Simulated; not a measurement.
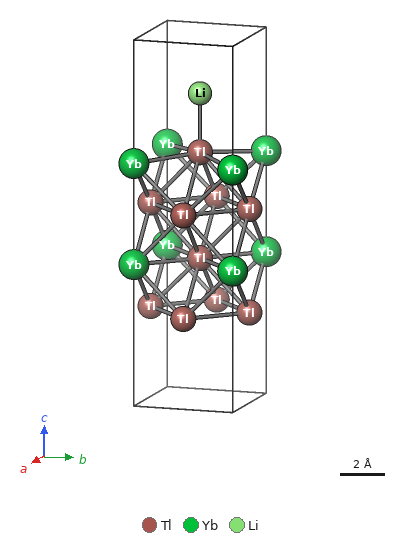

**Figure 1.** The input geometry (ball-and-stick view of the cell of the calculation, with the vacuum cut short, seen slightly off an axis). An atom can appear more than once, as a periodic image.

# Run report: LiYb₂Tl₆, geometry relaxation (part 1 of 3)

The run: geometry relaxation of LiYb₂Tl₆ (slab, 9 atoms in the cell). Method and program: DFT r2SCAN, scalar-relativistic, plane waves, PAW, no spin polarisation.

The input holds or restrains some coordinates. Forces given for the steps count only the free coordinates. It belongs to a series of runs on one base structure; here: Li put at a top Tl site.

## Input file
```yaml
crystal:
  lattice:
    - [4.7624209967, 0.0, 0.0]
    - [0.0, 4.7624209967, 0.0]
    - [0.0, 0.0, 26.1436314951]
  atoms:
    - { symbol: Tl, position: [0.5, 0.0, 0.3251269817] }
    - { symbol: Tl, position: [0.0, 0.5, 0.3251269817] }
    - { symbol: Yb, position: [0.0, 0.0, 0.4162088384] }
    - { symbol: Tl, position: [0.5, 0.5, 0.4162088384] }
    - { symbol: Tl, position: [0.5, 0.0, 0.5095739273] }
    - { symbol: Tl, position: [0.0, 0.5, 0.5095739273] }
    - { symbol: Yb, position: [0.0, 0.0, 0.5962002879] }
    - { symbol: Tl, position: [0.5, 0.5, 0.6049378022] }
    - { symbol: Li, position: [0.5, 0.5, 0.709743441] }
basis:
  ecutwfc: 500
kpoints:
  mp_grid: { grid: [6, 6, 1] }
hamiltonian:
  xc: r2scan
scf:
  occupations: { method: gaussian, width: 0.1 }
output:
  forces: true
  eigenvalues: true
  write_density: true
  write_potential: true
  elf: true
  volumetric_format: npy
relax:
  adjacent_minimum: "off"
  f_tol: 0.03
  max_steps: 70
  constraints: [{ sites: [0, 1, 2, 3] }]
efield:
  axis: 3
  dipole_correction: true
  ramp_width: 0.04
```

Launched with:
```bash
dft run input.yaml --threads 4 --pin off --max-ram 10240MiB --backend cpu --events-out ev --progress --plain --runs-dir out
```

## The program's output
```
Engine: dft, aarch64-unknown-linux-gnu
Pseudopotentials: kind: paw
Pseudopotential: Tl, paw, valence charge 13, recommended cutoff 500 eV (meta_gga), Tl.paw
Pseudopotential: Yb, paw, valence charge 24, recommended cutoff 500 eV (meta_gga), Yb.paw
Pseudopotential: Li, paw, valence charge 3, recommended cutoff 500 eV (meta_gga), Li.paw
Functional definition: r2SCAN
  parameter k0 = 0.174
  parameter k1 = 0.065
  parameter a1 = 4.9479
  exchange = r2scan_x(k0 = k0, k1 = k1, a1 = a1)
  correlation = r2scan_c
Crystal: 9 atoms, lattice volume = 592.955 Å³
Basis set: ecut = 500 eV, 15111 PW (Γ), exchange–correlation on 144×144×768 points (64 copies of the dense FFT grid, shifted against one another)
Bands: 78, of which v1, the nominal top of the filled ones, is band 65 counted from 1 (64 counted from 0)
Symmetry: 8 space group operations
Space group: P4mm (ITA 99), of the structure as read, at distance tolerance 8.4e-5 Å
k-points: 10 of 36
Non-local potential: Tl, projectors of the file, l = 0: 2, l = 1: 2, l = 2: 2, l = 3: 1
Non-local potential: Yb, projectors of the file, l = 0: 3, l = 1: 2, l = 2: 2, l = 3: 3
Non-local potential: Li, projectors of the file, l = 0: 3, l = 1: 2, l = 2: 1
PAW form: soft (Blöchl's): semilocal exchange-correlation on the pseudo side does not see the compensation charge
PAW frozen core: Tl, regenerated for the run's functional (the file was generated under x = pbe(κ = 0.804, μ = 0.2195149727645171), c = pbe(β = 0.06672455060314922))
PAW frozen core: Yb, regenerated for the run's functional (the file was generated under x = pbe(κ = 0.804, μ = 0.2195149727645171), c = pbe(β = 0.06672455060314922))
PAW one-centre angular grid: Tl, 590 points (default); XC on 160 Gauss nodes
PAW one-centre angular grid: Yb, 2702 points (default); XC on 160 Gauss nodes
PAW one-centre angular grid: Li, 302 points (default); XC on 327 of its mesh's 2665 points in the sphere
Initial density: superposition of atomic densities (neutral atoms: chi_scale 0, normalization atom), corrected by the library's trained network
Initial wavefunctions: pseudopotential atomic-orbital guess
Functional: x = r2scan, c = r2scan; τ floored in thin density (d = 2e-4 eV/Å³)
SCF iter   1: F=—  HF=-96568.736112 eV  |F-HF|=—  |Δ(HF+E_count)|=         —  Δρ=1.42e-2  dr2=1.28e0  dr2_τ=5.64e-2  ethr=1.77e-3  p=0.270 e·Å  D=8.25e-2 V/Å  ΔV_dip=-2.16 eV  dr2_dipole=1.59e-2  V_vac-E_F(+/−)=1.86/4.02 eV  ⟨swp⟩=10.9  Hψ=3805  notcnv=0  defer=3
efield: sawtooth ramp at fractional position 0.9974 (placed from the atoms, in the widest stretch of the axis that holds none; the zero of the levels goes with the place), width 0.0400; the density the first Hamiltonian is built on has a dipole p = 0.270 e·Å; the dipole correction subtracts the counter field D = 8.25e-2 V/Å, which shifts the + side's vacuum level by -2.16 eV against the − side's; the planar-averaged density in the ramp window peaks in size at 4.8e-6 e/Å³
preconditioner: auto → LDOS  [metal: Δε(μ)=0.053 eV  Ē_g=9.830 eV  σ=0.100 eV  W_gap=0.29  n_scr=104 (ndim 8)  ℏωp=16.1 eV  f_vac=0.526  D(μ)=6.40/eV (n_scr^D=22)  β→1.0]
SCF iter   2: F=—  HF=-96601.207819 eV  |F-HF|=—  |Δ(HF+E_count)|=    3.25e1  Δρ=5.65e-1  dr2=2.43e3  dr2_τ=3.92e-1  ethr=9.94e-4  p=0.232 e·Å  D=7.09e-2 V/Å  ΔV_dip=-1.85 eV  dr2_dipole=1.57e2  V_vac-E_F(+/−)=-0.87/0.98 eV  ⟨swp⟩=8.7  Hψ=2420  notcnv=0  defer=49  recentre
SCF iter   3: F=—  HF=-96568.763718 eV  |F-HF|=—  |Δ(HF+E_count)|=    3.24e1  Δρ=1.29e-2  dr2=1.13e0  dr2_τ=3.36e-2  ethr=9.94e-4  p=0.270 e·Å  D=8.25e-2 V/Å  ΔV_dip=-2.16 eV  dr2_dipole=6.90e-2  V_vac-E_F(+/−)=1.86/4.02 eV  ⟨swp⟩=5.6  Hψ=2380  notcnv=0  defer=14
SCF iter   4: F=—  HF=-96568.662789 eV  |F-HF|=—  |Δ(HF+E_count)|=   1.01e-1  Δρ=9.43e-3  dr2=6.82e-1  dr2_τ=5.08e-3  ethr=8.76e-4  p=0.263 e·Å  D=8.04e-2 V/Å  ΔV_dip=-2.10 eV  dr2_dipole=3.69e-2  V_vac-E_F(+/−)=1.90/4.01 eV  ⟨swp⟩=1.8  Hψ=999  notcnv=0  defer=25
SCF iter   5: F=—  HF=-96568.657731 eV  |F-HF|=—  |Δ(HF+E_count)|=   5.06e-3  Δρ=8.34e-3  dr2=4.56e-1  dr2_τ=1.81e-3  ethr=5.29e-4  p=0.243 e·Å  D=7.43e-2 V/Å  ΔV_dip=-1.94 eV  dr2_dipole=2.02e-2  V_vac-E_F(+/−)=2.05/4.00 eV  ⟨swp⟩=2.1  Hψ=1301  notcnv=0  defer=57
SCF iter   6: F=—  HF=-96568.583000 eV  |F-HF|=—  |Δ(HF+E_count)|=   7.47e-2  Δρ=6.20e-3  dr2=2.72e-1  dr2_τ=2.75e-4  ethr=3.53e-4  p=0.214 e·Å  D=6.53e-2 V/Å  ΔV_dip=-1.71 eV  dr2_dipole=3.33e-4  V_vac-E_F(+/−)=2.22/3.93 eV  ⟨swp⟩=3.0  Hψ=1349  notcnv=0  defer=57
SCF iter   7: F=—  HF=-96568.615136 eV  |F-HF|=—  |Δ(HF+E_count)|=   3.21e-2  Δρ=1.41e-2  dr2=1.33e0  dr2_τ=4.97e-4  ethr=2.11e-4  p=0.214 e·Å  D=6.52e-2 V/Å  ΔV_dip=-1.70 eV  dr2_dipole=2.20e-3  V_vac-E_F(+/−)=2.16/3.87 eV  ⟨swp⟩=2.1  Hψ=1055  notcnv=0  defer=63  recentre
SCF iter   8: F=—  HF=-96568.578357 eV  |F-HF|=—  |Δ(HF+E_count)|=   3.68e-2  Δρ=2.85e-3  dr2=6.44e-2  dr2_τ=8.78e-5  ethr=2.11e-4  p=0.226 e·Å  D=6.90e-2 V/Å  ΔV_dip=-1.80 eV  dr2_dipole=7.38e-4  V_vac-E_F(+/−)=2.11/3.91 eV  ⟨swp⟩=2.0  Hψ=927  notcnv=0  defer=63
SCF iter   9: F=—  HF=-96568.573730 eV  |F-HF|=—  |Δ(HF+E_count)|=   4.63e-3  Δρ=7.67e-4  dr2=1.27e-2  dr2_τ=2.83e-5  ethr=5.00e-5  p=0.225 e·Å  D=6.87e-2 V/Å  ΔV_dip=-1.80 eV  dr2_dipole=7.42e-3  V_vac-E_F(+/−)=2.11/3.91 eV  ⟨swp⟩=1.9  Hψ=906  notcnv=0  defer=63
SCF iter  10: F=—  HF=-96568.577773 eV  |F-HF|=—  |Δ(HF+E_count)|=   4.04e-3  Δρ=3.61e-3  dr2=9.13e-2  dr2_τ=5.51e-5  ethr=9.88e-6  p=0.209 e·Å  D=6.37e-2 V/Å  ΔV_dip=-1.66 eV  dr2_dipole=7.66e-4  V_vac-E_F(+/−)=2.25/3.92 eV  ⟨swp⟩=2.0  Hψ=1358  notcnv=0  defer=62  recentre
SCF iter  11: F=—  HF=-96568.576511 eV  |F-HF|=—  |Δ(HF+E_count)|=   1.26e-3  Δρ=2.81e-3  dr2=5.72e-2  dr2_τ=1.43e-5  ethr=9.88e-6  p=0.196 e·Å  D=5.99e-2 V/Å  ΔV_dip=-1.57 eV  dr2_dipole=1.11e-3  V_vac-E_F(+/−)=2.36/3.93 eV  ⟨swp⟩=1.3  Hψ=848  notcnv=0  defer=62
SCF iter  12: F=—  HF=-96568.574878 eV  |F-HF|=—  |Δ(HF+E_count)|=   1.63e-3  Δρ=1.62e-3  dr2=1.79e-2  dr2_τ=4.15e-6  ethr=9.88e-6  p=0.190 e·Å  D=5.80e-2 V/Å  ΔV_dip=-1.52 eV  dr2_dipole=4.67e-6  V_vac-E_F(+/−)=2.42/3.93 eV  ⟨swp⟩=1.8  Hψ=756  notcnv=0  defer=62
SCF iter  13: F=—  HF=-96568.574330 eV  |F-HF|=—  |Δ(HF+E_count)|=   5.48e-4  Δρ=1.18e-3  dr2=1.06e-2  dr2_τ=1.78e-6  ethr=9.88e-6  p=0.188 e·Å  D=5.73e-2 V/Å  ΔV_dip=-1.50 eV  dr2_dipole=3.85e-4  V_vac-E_F(+/−)=2.44/3.94 eV  ⟨swp⟩=1.0  Hψ=735  notcnv=0  defer=62
SCF iter  14: F=—  HF=-96568.573976 eV  |F-HF|=—  |Δ(HF+E_count)|=   3.54e-4  Δρ=6.14e-4  dr2=2.97e-3  dr2_τ=5.80e-7  ethr=8.24e-6  p=0.187 e·Å  D=5.72e-2 V/Å  ΔV_dip=-1.50 eV  dr2_dipole=9.84e-5  V_vac-E_F(+/−)=2.44/3.94 eV  ⟨swp⟩=1.1  Hψ=717  notcnv=0  defer=62
SCF iter  15: F=—  HF=-96568.573864 eV  |F-HF|=—  |Δ(HF+E_count)|=   1.11e-4  Δρ=3.84e-4  dr2=1.48e-3  dr2_τ=8.68e-7  ethr=2.30e-6  p=0.186 e·Å  D=5.68e-2 V/Å  ΔV_dip=-1.48 eV  dr2_dipole=1.02e-4  V_vac-E_F(+/−)=2.46/3.94 eV  ⟨swp⟩=1.3  Hψ=738  notcnv=0  defer=62
SCF iter  16: F=—  HF=-96568.573813 eV  |F-HF|=—  |Δ(HF+E_count)|=   5.16e-5  Δρ=8.99e-5  dr2=1.96e-4  dr2_τ=4.05e-7  ethr=1.15e-6  p=0.187 e·Å  D=5.71e-2 V/Å  ΔV_dip=-1.49 eV  dr2_dipole=2.73e-5  V_vac-E_F(+/−)=2.45/3.94 eV  ⟨swp⟩=1.8  Hψ=839  notcnv=0  defer=62
SCF iter  17: F=—  HF=-96568.573813 eV  |F-HF|=—  |Δ(HF+E_count)|=   4.41e-7  Δρ=3.88e-5  dr2=3.62e-5  dr2_τ=2.73e-7  ethr=1.52e-7  p=0.188 e·Å  D=5.72e-2 V/Å  ΔV_dip=-1.50 eV  dr2_dipole=3.72e-6  V_vac-E_F(+/−)=2.45/3.94 eV  ⟨swp⟩=2.0  Hψ=1278  notcnv=0  defer=62
SCF iter  18: F=-96568.573807 eV  HF=-96568.573821 eV  |F-HF|=1.40e-5  |Δ(HF+E_count)|=   7.84e-6  Δρ=3.48e-5  dr2=1.82e-5  dr2_τ=9.90e-8  ethr=1.74e-8  p=0.188 e·Å  D=5.74e-2 V/Å  ΔV_dip=-1.50 eV  dr2_dipole=1.60e-6  V_vac-E_F(+/−)=2.44/3.94 eV  ⟨swp⟩=22.4  Hψ=10244  notcnv=0
SCF 1 converged in 18 iterations: F = -96568.573807 eV  dr2 = 1.82e-5
  greatest PAW one-centre occupation: 0.999 electrons in one spin orbital (limit 2), on the Li atom at site 8 (counted from 0), in its partial waves of l = 0
relax step   1: F+E_penalty+E_count = -96568.57380700 eV  Δ(F+E_penalty+E_count) = +0.000e0 eV  max|allowed force component| = 3.462e-1 eV/Å  Δτ_max = 0.0000 Å  (18 SCF iters, dr2 threshold 2.25e-5 eV, accepted)
Initial density: handed on by an earlier stage of this run
Initial wavefunctions: those handed on with the density
iter 1 solved again at ethr=7.38e-5 eV; its pass at ethr=3.10e-3 eV (dr2=9.52e-2 eV) is discarded
SCF iter   1: F=—  HF=-96568.062598 eV  |F-HF|=—  |Δ(HF+E_count)|=         —  Δρ=3.40e-3  dr2=8.90e-2  dr2_τ=1.03e0  ethr=7.38e-5  p=0.188 e·Å  D=5.74e-2 V/Å  ΔV_dip=-1.50 eV  dr2_dipole=7.34e-3  V_vac-E_F(+/−)=2.44/3.94 eV  ⟨swp⟩=2.0  Hψ=3484  notcnv=0  defer=30
efield: sawtooth ramp at fractional position 0.9974 (handed on by an earlier solve), width 0.0400; the density the first Hamiltonian is built on has a dipole p = 0.188 e·Å; the dipole correction subtracts the counter field D = 5.74e-2 V/Å, which shifts the + side's vacuum level by -1.50 eV against the − side's; the planar-averaged density in the ramp window peaks in size at 7.9e-7 e/Å³
preconditioner: auto → LDOS  [metal: Δε(μ)=0.074 eV  Ē_g=9.721 eV  σ=0.100 eV  W_gap=0.35  n_scr=104 (ndim 8)  ℏωp=16.1 eV  f_vac=0.528  D(μ)=7.36/eV (n_scr^D=32)  β→1.0]
SCF iter   2: F=—  HF=-96568.701297 eV  |F-HF|=—  |Δ(HF+E_count)|=   6.39e-1  Δρ=1.17e-2  dr2=9.32e-1  dr2_τ=1.13e-2  ethr=6.90e-5  p=0.203 e·Å  D=6.20e-2 V/Å  ΔV_dip=-1.62 eV  dr2_dipole=5.80e-2  V_vac-E_F(+/−)=2.32/3.94 eV  ⟨swp⟩=3.7  Hψ=1670  notcnv=0  defer=30  recentre
SCF iter   3: F=—  HF=-96568.631015 eV  |F-HF|=—  |Δ(HF+E_count)|=   7.03e-2  Δρ=1.82e-3  dr2=3.85e-2  dr2_τ=2.77e-4  ethr=6.90e-5  p=0.194 e·Å  D=5.93e-2 V/Å  ΔV_dip=-1.55 eV  dr2_dipole=1.96e-3  V_vac-E_F(+/−)=2.41/3.96 eV  ⟨swp⟩=3.0  Hψ=1684  notcnv=0  defer=54
SCF iter   4: F=—  HF=-96568.630339 eV  |F-HF|=—  |Δ(HF+E_count)|=   6.75e-4  Δρ=1.24e-3  dr2=1.63e-2  dr2_τ=9.68e-5  ethr=2.99e-5  p=0.197 e·Å  D=6.01e-2 V/Å  ΔV_dip=-1.57 eV  dr2_dipole=1.48e-3  V_vac-E_F(+/−)=2.39/3.96 eV  ⟨swp⟩=1.7  Hψ=868  notcnv=0  defer=54
SCF iter   5: F=—  HF=-96568.630851 eV  |F-HF|=—  |Δ(HF+E_count)|=   5.11e-4  Δρ=6.78e-4  dr2=3.51e-3  dr2_τ=6.91e-5  ethr=1.27e-5  p=0.197 e·Å  D=6.02e-2 V/Å  ΔV_dip=-1.57 eV  dr2_dipole=4.02e-4  V_vac-E_F(+/−)=2.38/3.96 eV  ⟨swp⟩=2.0  Hψ=993  notcnv=0  defer=54
SCF iter   6: F=—  HF=-96568.630826 eV  |F-HF|=—  |Δ(HF+E_count)|=   2.48e-5  Δρ=5.21e-4  dr2=2.51e-3  dr2_τ=5.78e-6  ethr=2.72e-6  p=0.197 e·Å  D=6.00e-2 V/Å  ΔV_dip=-1.57 eV  dr2_dipole=5.45e-4  V_vac-E_F(+/−)=2.39/3.96 eV  ⟨swp⟩=2.0  Hψ=1381  notcnv=0  defer=55
SCF iter   7: F=—  HF=-96568.630853 eV  |F-HF|=—  |Δ(HF+E_count)|=   2.76e-5  Δρ=5.15e-4  dr2=3.14e-3  dr2_τ=2.12e-6  ethr=1.94e-6  p=0.196 e·Å  D=5.98e-2 V/Å  ΔV_dip=-1.56 eV  dr2_dipole=7.84e-4  V_vac-E_F(+/−)=2.40/3.96 eV  ⟨swp⟩=2.0  Hψ=841  notcnv=0  defer=55
SCF iter   8: F=—  HF=-96568.630829 eV  |F-HF|=—  |Δ(HF+E_count)|=   2.42e-5  Δρ=2.68e-4  dr2=1.09e-3  dr2_τ=1.77e-6  ethr=1.94e-6  p=0.195 e·Å  D=5.95e-2 V/Å  ΔV_dip=-1.55 eV  dr2_dipole=3.33e-4  V_vac-E_F(+/−)=2.41/3.96 eV  ⟨swp⟩=1.5  Hψ=735  notcnv=0  defer=55
SCF iter   9: F=—  HF=-96568.630854 eV  |F-HF|=—  |Δ(HF+E_count)|=   2.48e-5  Δρ=3.60e-4  dr2=1.48e-3  dr2_τ=8.24e-7  ethr=8.46e-7  p=0.194 e·Å  D=5.91e-2 V/Å  ΔV_dip=-1.54 eV  dr2_dipole=2.77e-4  V_vac-E_F(+/−)=2.42/3.96 eV  ⟨swp⟩=2.0  Hψ=983  notcnv=0  defer=55
SCF iter  10: F=—  HF=-96568.630802 eV  |F-HF|=—  |Δ(HF+E_count)|=   5.21e-5  Δρ=5.68e-5  dr2=7.08e-5  dr2_τ=2.06e-7  ethr=8.46e-7  p=0.193 e·Å  D=5.88e-2 V/Å  ΔV_dip=-1.54 eV  dr2_dipole=1.75e-5  V_vac-E_F(+/−)=2.42/3.96 eV  ⟨swp⟩=1.1  Hψ=726  notcnv=0  defer=55
SCF iter  11: F=—  HF=-96568.630801 eV  |F-HF|=—  |Δ(HF+E_count)|=   4.41e-7  Δρ=1.01e-4  dr2=9.87e-5  dr2_τ=1.36e-7  ethr=5.49e-8  p=0.192 e·Å  D=5.87e-2 V/Å  ΔV_dip=-1.53 eV  dr2_dipole=9.50e-6  V_vac-E_F(+/−)=2.43/3.96 eV  ⟨swp⟩=2.1  Hψ=1279  notcnv=0  defer=55
SCF iter  12: F=-96568.630796 eV  HF=-96568.630798 eV  |F-HF|=1.90e-6  |Δ(HF+E_count)|=   2.98e-6  Δρ=1.44e-5  dr2=2.24e-6  dr2_τ=4.86e-8  ethr=5.81e-9  p=0.192 e·Å  D=5.87e-2 V/Å  ΔV_dip=-1.53 eV  dr2_dipole=1.67e-8  V_vac-E_F(+/−)=2.43/3.96 eV  ⟨swp⟩=20.6  Hψ=9630  notcnv=0
SCF 2 converged in 12 iterations: F = -96568.630796 eV  dr2 = 2.24e-6
relax step   2: F+E_penalty+E_count = -96568.63079647 eV  Δ(F+E_penalty+E_count) = -5.699e-2 eV  max|allowed force component| = 1.100e-1 eV/Å  Δτ_max = 0.1935 Å  (12 SCF iters, dr2 threshold 7.49e-6 eV, accepted)
```

The r2SCAN relaxation behind this (9 atoms in its input) needed 2.5 min of wall time on 4 threads of Arm Neoverse V2, with a peak memory of 2.5 GiB. The host was shared, so the time is rough. The program was a development build.
